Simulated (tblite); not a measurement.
# Geometry relaxation, with input and output: C$_{6}$H$_{8}$OSSi (part 1 of 4)

C$_{6}$H$_{8}$OSSi, computed with GFN2-xTB geometry optimisation, gas phase (tblite 0.8.0).

It belongs to a series of runs on one base structure; here: H on C replaced by ethynyl.

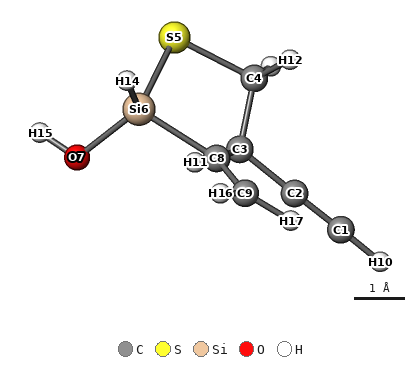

**Figure 1.** The input geometry (ball-and-stick view, seen at a tilt; atoms are numbered from 1 in the order of the input).

### Input
```
{"job": {"kind": "relax", "xc": "GFN2-xTB", "basis": "xTB"}, "charge": 0, "multiplicity": 1}
C      2.819300    -0.684700    -0.971200
C      1.863000    -0.339100    -0.307500
C      0.755400     0.075700     0.519200
C      0.600700    -0.666000     1.789900
S     -0.771300     0.185600     2.648500
Si    -1.818300     0.714100     0.800000
O     -1.749400     2.394100     0.491000
C     -0.515000    -0.090900    -0.260400
C     -0.688600    -0.692100    -1.442800
H      3.641100    -0.967000    -1.554700
H      0.776600     1.178100     0.750500
H      0.328000    -1.730900     1.617200
H      1.492700    -0.581500     2.458400
H     -3.112400     0.108600     0.697900
H     -2.063800     2.957400     1.236000
H     -1.705700    -0.715400    -1.843100
H      0.140500    -1.134000    -1.989400
```

The first line tells a small driver script what to run in tblite; the rest is the geometry in Å.

Command:
```bash
OMP_NUM_THREADS=1 python <driver script> task.json out
```

### The program's output
```
step      E/eV     max force
  0    -705.27296    2.176
  1    -705.35818    5.934
  2    -705.47140    2.274
  3    -705.54149    1.063
  4    -705.57370    0.522
  5    -705.60782    0.647
  6    -705.63819    0.361
  7    -705.64928    0.296
  8    -705.66381    0.349
  9    -705.67143    0.271
 10    -705.67614    0.147
 11    -705.67975    0.157
 12    -705.68404    0.173
 13    -705.68800    0.156
 14    -705.69080    0.123
 15    -705.69248    0.100
 16    -705.69379    0.089
 17    -705.69516    0.095
 18    -705.69655    0.095
 19    -705.69794    0.089
 20    -705.69935    0.097
 21    -705.70088    0.107
 22    -705.70268    0.110
 23    -705.70487    0.124
 24    -705.70732    0.117
 25    -705.70996    0.178
 26    -705.71286    0.199
 27    -705.71614    0.176
 28    -705.71967    0.141
 29    -705.72278    0.121
 30    -705.72513    0.126
 31    -705.72711    0.118
 32    -705.72913    0.118
 33    -705.73150    0.144
 34    -705.73437    0.166
 35    -705.73737    0.160
 36    -705.74001    0.145
 37    -705.74226    0.135
 38    -705.74421    0.120
 39    -705.74573    0.132
 40    -705.74696    0.247
 41    -705.74813    0.081
 42    -705.74944    0.078
 43    -705.75022    0.119
 44    -705.75159    0.128
 45    -705.75267    0.091
 46    -705.75390    0.097
 47    -705.75525    0.120
 48    -705.75682    0.111
 49    -705.75813    0.091
 50    -705.75906    0.080
 51    -705.75985    0.071
 52    -705.76075    0.082
 53    -705.76187    0.102
 54    -705.76320    0.105
 55    -705.76460    0.124
 56    -705.76600    0.121
 57    -705.76736    0.094
 58    -705.76905    0.117
 59    -705.77080    0.146
 60    -705.77262    0.140
 61    -705.77413    0.109
 62    -705.77597    0.125
 63    -705.77774    0.191
 64    -705.77997    0.210
 65    -705.78202    0.200
 66    -705.78393    0.100
 67    -705.78515    0.146
 68    -705.78634    0.083
 69    -705.78734    0.087
 70    -705.78835    0.073
 71    -705.78950    0.120
 72    -705.79048    0.076
 73    -705.79148    0.088
 74    -705.79217    0.057
 75    -705.79231    0.177
 76    -705.79313    0.063
 77    -705.79356    0.053
 78    -705.79407    0.039
 79    -705.79428    0.048
 80    -705.79452    0.037
 81    -705.79482    0.044
 82    -705.79519    0.059
 83    -705.79574    0.075
 84    -705.79620    0.079
 85    -705.79667    0.063
 86    -705.79698    0.062
 87    -705.79739    0.096
 88    -705.79773    0.115
 89    -705.79829    0.104
 90    -705.79870    0.058
 91    -705.79898    0.065
 92    -705.79909    0.061
 93    -705.79920    0.055
 94    -705.79933    0.039
 95    -705.79948    0.052
 96    -705.79961    0.042
 97    -705.79970    0.029
 98    -705.79978    0.020
 99    -705.79985    0.020
100    -705.79993    0.023
101    -705.80002    0.023
102    -705.80011    0.026
103    -705.80019    0.023
104    -705.80026    0.021
105    -705.80035    0.017
106    -705.80042    0.050
107    -705.80051    0.021
108    -705.80059    0.015
109    -705.80066    0.020
110    -705.80072    0.024
111    -705.80079    0.021
112    -705.80084    0.015
113    -705.80086    0.014
114    -705.80088    0.017
115    -705.80091    0.014
116    -705.80094    0.016
117    -705.80096    0.010
118    -705.80097    0.005
```

### Trajectory as extended XYZ (Å, eV, eV/Å), 47 of the 119 frames kept, from step=0 to step=118
```
17
Properties=species:S:1:pos:R:3:forces:R:3 step=0 energy=-705.27296
C     2.8193   -0.6847   -0.9712   -1.4940   0.5560   1.0650
C     1.8630   -0.3391   -0.3075    2.0270  -0.4290  -0.6640
C     0.7554    0.0757    0.5192    0.3940   0.8660  -1.6180
C     0.6007   -0.6660    1.7899    0.1750  -0.6050   1.2470
S    -0.7713    0.1856    2.6485   -0.5140  -0.0040   0.1950
Si   -1.8183    0.7141    0.8000    0.3450   1.5750  -0.0760
O    -1.7494    2.3941    0.4910   -0.6230  -1.2780   1.5000
C    -0.5150   -0.0909   -0.2604   -0.6610  -0.1210  -1.0160
C    -0.6886   -0.6921   -1.4428   -0.1390   0.4350   0.8220
H     3.6411   -0.9670   -1.5547    0.0180  -0.0500  -0.0820
H     0.7766    1.1781    0.7505    0.6070  -0.7040  -0.2100
H     0.3280   -1.7309    1.6172    0.2530   0.6020   0.2280
H     1.4927   -0.5815    2.4584   -0.6680  -0.1940  -0.4990
H    -3.1124    0.1086    0.6979   -0.4090   0.0090   0.1220
H    -2.0638    2.9574    1.2360    0.4140  -0.5890  -0.9960
H    -1.7057   -0.7154   -1.8431    0.6570  -0.1620  -0.0760
H     0.1405   -1.1340   -1.9894   -0.3820   0.0930   0.0600
17
Properties=species:S:1:pos:R:3:forces:R:3 step=3 energy=-705.54149
C     2.8198   -0.6840   -0.9708   -0.3420   0.1430   0.2660
C     1.8898   -0.3357   -0.2980    0.6900  -0.0950  -0.1340
C     0.7617    0.0875    0.4788   -0.0090  -0.1310   0.1120
C     0.5969   -0.6685    1.8071   -0.1750   0.3520  -0.2680
S    -0.7899    0.1845    2.6544   -0.2530  -0.0560   0.0490
Si   -1.8125    0.7476    0.8006   -0.2430  -0.3950   0.2640
O    -1.7655    2.3487    0.5285   -0.1380  -0.1250   0.2370
C    -0.5295   -0.0754   -0.2673   -0.1450  -0.1150  -0.9570
C    -0.6941   -0.6905   -1.4403    0.0520   0.5170   0.9270
H     3.6370   -0.9677   -1.5540    0.1630  -0.0930  -0.1250
H     0.8029    1.1581    0.7414    0.5340  -0.1130  -0.1770
H     0.3361   -1.7147    1.6263    0.0520   0.1160   0.1390
H     1.4773   -0.5880    2.4476   -0.1430  -0.0380  -0.0730
H    -3.1211    0.1135    0.7037    0.0140   0.1860   0.1350
H    -2.0552    2.9489    1.2149    0.0290   0.0470  -0.0930
H    -1.6848   -0.7228   -1.8484   -0.0390  -0.1650  -0.2720
H     0.1242   -1.1293   -1.9850   -0.0460  -0.0360  -0.0300
17
Properties=species:S:1:pos:R:3:forces:R:3 step=5 energy=-705.60782
C     2.8227   -0.6840   -0.9716    0.5110  -0.1850  -0.3510
C     1.9109   -0.3335   -0.2898   -0.3500   0.0860   0.4160
C     0.7612    0.0815    0.4744    0.1810   0.1570  -0.1940
C     0.5860   -0.6516    1.7955   -0.0290  -0.0910   0.1620
S    -0.8059    0.1811    2.6575   -0.1150  -0.0950   0.0390
Si   -1.8209    0.7320    0.8126    0.0270  -0.1720   0.1390
O    -1.7738    2.3312    0.5431   -0.0840  -0.0700   0.0940
C    -0.5336   -0.0603   -0.2818    0.1010   0.2670   0.2020
C    -0.6967   -0.6822   -1.4281   -0.1160  -0.0890  -0.3100
H     3.6420   -0.9717   -1.5583    0.0430  -0.0250  -0.0170
H     0.8348    1.1497    0.7302    0.3800   0.0030  -0.1450
H     0.3397   -1.7060    1.6349   -0.0400   0.1280   0.0570
H     1.4680   -0.5904    2.4426   -0.2050   0.0920  -0.1220
H    -3.1233    0.1234    0.7119   -0.2570   0.0090   0.1100
H    -2.0539    2.9530    1.2104   -0.0130   0.0680   0.0060
H    -1.6799   -0.7323   -1.8615   -0.0090  -0.0950  -0.1420
H     0.1156   -1.1282   -1.9826   -0.0240   0.0130   0.0580
17
Properties=species:S:1:pos:R:3:forces:R:3 step=8 energy=-705.66381
C     2.8420   -0.6897   -0.9806   -0.0770   0.0150   0.1060
C     1.9407   -0.3451   -0.2705    0.0510  -0.2710  -0.2140
C     0.7758    0.0904    0.4586    0.0160   0.0240   0.0780
C     0.5660   -0.6350    1.7918    0.0360   0.0210  -0.0590
S    -0.8339    0.1621    2.6704    0.0530  -0.0960   0.0470
Si   -1.8322    0.7021    0.8369   -0.1230   0.0710  -0.1270
O    -1.7945    2.3013    0.5726   -0.0350   0.0470   0.0030
C    -0.5293   -0.0247   -0.2945   -0.0180  -0.1150  -0.0710
C    -0.7085   -0.6726   -1.4334    0.0730   0.0770   0.0310
H     3.6589   -0.9812   -1.5682    0.0660  -0.0180   0.0040
H     0.9180    1.1494    0.7019    0.0870   0.1590  -0.0200
H     0.3343   -1.6880    1.6479   -0.1280  -0.0680  -0.1030
H     1.4415   -0.5773    2.4307    0.0700   0.1670   0.1230
H    -3.1594    0.1345    0.7361   -0.0860  -0.0290   0.0950
H    -2.0544    2.9650    1.2063   -0.0380  -0.0260   0.0540
H    -1.6787   -0.7539   -1.8924   -0.0370   0.0240   0.0540
H     0.1069   -1.1255   -1.9741    0.0900   0.0180   0.0000
17
Properties=species:S:1:pos:R:3:forces:R:3 step=10 energy=-705.67614
C     2.8492   -0.6931   -0.9814   -0.0140  -0.0220   0.0500
C     1.9397   -0.3645   -0.2752   -0.0440  -0.1110  -0.0850
C     0.7831    0.0968    0.4594   -0.0480  -0.0540  -0.0440
C     0.5655   -0.6340    1.7912    0.0660   0.0540  -0.0600
S    -0.8353    0.1506    2.6757   -0.0590   0.0010  -0.0970
Si   -1.8403    0.6992    0.8346   -0.0820   0.0150  -0.0570
O    -1.8009    2.3010    0.5769   -0.0440   0.0150   0.0240
C    -0.5263   -0.0235   -0.2967   -0.0790  -0.0070   0.0000
C    -0.7078   -0.6678   -1.4389    0.0800   0.0490   0.0920
H     3.6672   -0.9843   -1.5697    0.0240  -0.0220   0.0270
H     0.9419    1.1619    0.6940    0.0160  -0.0690  -0.0440
H     0.3233   -1.6883    1.6430    0.0100   0.0590  -0.0770
H     1.4387   -0.5612    2.4353    0.0170   0.0450   0.0670
H    -3.1773    0.1330    0.7481    0.0670   0.0260   0.0860
H    -2.0579    2.9668    1.2109   -0.0280  -0.0670   0.0340
H    -1.6827   -0.7567   -1.8956    0.0970   0.0410   0.1030
H     0.1129   -1.1239   -1.9720    0.0220   0.0470  -0.0200
17
Properties=species:S:1:pos:R:3:forces:R:3 step=13 energy=-705.68800
C     2.8571   -0.7014   -0.9776    0.0640  -0.0690  -0.0410
C     1.9275   -0.3953   -0.2891   -0.1050   0.0650   0.0400
C     0.7842    0.0958    0.4527    0.0270  -0.0170  -0.0390
C     0.5725   -0.6269    1.7856   -0.0570   0.0180   0.0560
S    -0.8449    0.1414    2.6646   -0.0440   0.0440  -0.0780
Si   -1.8545    0.6999    0.8265    0.0950  -0.0140   0.0640
O    -1.8127    2.3018    0.5812   -0.0430   0.0290  -0.0280
C    -0.5310   -0.0202   -0.2932    0.0770   0.0830   0.0710
C    -0.6975   -0.6602   -1.4362   -0.0230  -0.0510  -0.0470
H     3.6772   -0.9905   -1.5658   -0.0110  -0.0320   0.0500
H     0.9643    1.1610    0.6793   -0.0070  -0.1170  -0.0750
H     0.3177   -1.6784    1.6280    0.1380   0.0730   0.0060
H     1.4368   -0.5414    2.4465   -0.0740  -0.0430  -0.0750
H    -3.1868    0.1339    0.7710   -0.0330  -0.0130   0.0340
H    -2.0665    2.9602    1.2227   -0.0370  -0.0300   0.0580
H    -1.6729   -0.7531   -1.8840    0.0110   0.0130  -0.0070
H     0.1222   -1.1146   -1.9725    0.0220   0.0610   0.0090
17
Properties=species:S:1:pos:R:3:forces:R:3 step=15 energy=-705.69248
C     2.8609   -0.7081   -0.9755   -0.0220  -0.0460   0.0110
C     1.9231   -0.4065   -0.2949    0.0190   0.0200  -0.0180
C     0.7856    0.0932    0.4472    0.0220   0.0010   0.0250
C     0.5707   -0.6197    1.7839   -0.0510   0.0040   0.0120
S    -0.8539    0.1395    2.6563    0.0260   0.0270   0.0560
Si   -1.8574    0.6983    0.8272    0.0270   0.0350  -0.0180
O    -1.8222    2.3011    0.5840   -0.0410   0.0260  -0.0310
C    -0.5302   -0.0131   -0.2920    0.0400  -0.0120  -0.0370
C    -0.6939   -0.6574   -1.4338   -0.0250  -0.0060  -0.0240
H     3.6821   -0.9961   -1.5617    0.0040  -0.0420   0.0380
H     0.9784    1.1530    0.6667   -0.0020   0.0330  -0.0370
H     0.3243   -1.6692    1.6227    0.0880  -0.0440   0.0190
H     1.4308   -0.5354    2.4469   -0.0210  -0.0080  -0.0360
H    -3.1923    0.1352    0.7846   -0.0110  -0.0170   0.0110
H    -2.0724    2.9555    1.2308   -0.0380  -0.0230   0.0570
H    -1.6672   -0.7518   -1.8810   -0.0540   0.0070  -0.0430
H     0.1266   -1.1064   -1.9719    0.0380   0.0440   0.0140
17
Properties=species:S:1:pos:R:3:forces:R:3 step=18 energy=-705.69655
C     2.8615   -0.7210   -0.9728   -0.0260  -0.0320   0.0200
C     1.9203   -0.4124   -0.3004    0.0560  -0.0120   0.0290
C     0.7881    0.0922    0.4450   -0.0440   0.0300  -0.0300
C     0.5652   -0.6152    1.7838    0.0650  -0.0230  -0.0430
S    -0.8565    0.1427    2.6565    0.0260   0.0130   0.0070
Si   -1.8568    0.7016    0.8242   -0.0420   0.0090  -0.0220
O    -1.8359    2.3066    0.5820   -0.0440  -0.0070   0.0220
C    -0.5266   -0.0098   -0.2948   -0.0890  -0.0160  -0.0290
C    -0.6941   -0.6556   -1.4360    0.0020   0.0460  -0.0050
H     3.6866   -1.0073   -1.5527    0.0190  -0.0570   0.0110
H     0.9868    1.1521    0.6526   -0.0050   0.0600   0.0140
H     0.3412   -1.6690    1.6209   -0.0200  -0.0490   0.0230
H     1.4249   -0.5310    2.4436    0.0500   0.0380   0.0360
H    -3.1953    0.1341    0.7963    0.0730   0.0140  -0.0080
H    -2.0828    2.9469    1.2452   -0.0240  -0.0250   0.0200
H    -1.6689   -0.7489   -1.8836    0.0190   0.0030  -0.0290
H     0.1353   -1.0938   -1.9703   -0.0170   0.0080  -0.0170
17
Properties=species:S:1:pos:R:3:forces:R:3 step=21 energy=-705.70088
C     2.8606   -0.7427   -0.9679    0.0360  -0.0290  -0.0100
C     1.9204   -0.4194   -0.3013   -0.0390   0.0320   0.0450
C     0.7858    0.0955    0.4382    0.0250  -0.0020  -0.0150
C     0.5694   -0.6141    1.7791    0.0450   0.0170   0.0130
S    -0.8534    0.1484    2.6546    0.0400  -0.0220  -0.0970
Si   -1.8593    0.7078    0.8189    0.0410  -0.0320   0.0760
O    -1.8588    2.3134    0.5820   -0.0320  -0.0130   0.0400
C    -0.5329   -0.0077   -0.2990    0.0390   0.0460   0.0420
C    -0.6945   -0.6479   -1.4427   -0.0060   0.0210  -0.0400
H     3.6933   -1.0300   -1.5387   -0.0250  -0.0560   0.0340
H     0.9920    1.1589    0.6388   -0.0450  -0.0510   0.0210
H     0.3583   -1.6749    1.6223   -0.0440   0.0790   0.0220
H     1.4261   -0.5197    2.4442    0.0320   0.0350  -0.0250
H    -3.1893    0.1331    0.8078   -0.0310  -0.0270  -0.0260
H    -2.0994    2.9331    1.2665   -0.0190   0.0160   0.0110
H    -1.6683   -0.7444   -1.8915    0.0300  -0.0040  -0.0510
H     0.1430   -1.0775   -1.9716   -0.0460  -0.0110  -0.0380
17
Properties=species:S:1:pos:R:3:forces:R:3 step=23 energy=-705.70487
C     2.8602   -0.7647   -0.9621   -0.0010   0.0030   0.0310
C     1.9234   -0.4238   -0.2983   -0.0200   0.0110  -0.0680
C     0.7850    0.0988    0.4300    0.0700  -0.0420   0.0490
C     0.5783   -0.6103    1.7737   -0.0250   0.0610   0.0390
S    -0.8470    0.1512    2.6454    0.0440  -0.0240   0.0210
Si   -1.8601    0.7098    0.8211    0.0320  -0.0240   0.0100
O    -1.8845    2.3155    0.5882   -0.0120  -0.0120   0.0440
C    -0.5379   -0.0015   -0.3028    0.1230   0.0090  -0.0090
C    -0.6953   -0.6361   -1.4506    0.0040   0.0020  -0.0120
H     3.6979   -1.0580   -1.5231   -0.0410  -0.0570   0.0430
H     0.9951    1.1619    0.6282   -0.0530  -0.0520   0.0250
H     0.3685   -1.6734    1.6271   -0.0170   0.1060  -0.0040
H     1.4315   -0.5051    2.4430    0.0300   0.0200  -0.0730
H    -3.1853    0.1307    0.8157   -0.0870  -0.0630  -0.0310
H    -2.1167    2.9222    1.2867   -0.0190   0.0430   0.0120
H    -1.6643   -0.7415   -1.9059   -0.0130   0.0270  -0.0380
H     0.1441   -1.0639   -1.9769   -0.0160  -0.0090  -0.0400
```

Time and hardware: the GFN2-xTB geometry optimisation behind this (17 atoms in its input) took 1.9 s of wall time on one thread of Arm Neoverse N1, with a peak memory of 0.18 GiB. The host was shared, so the time is rough.
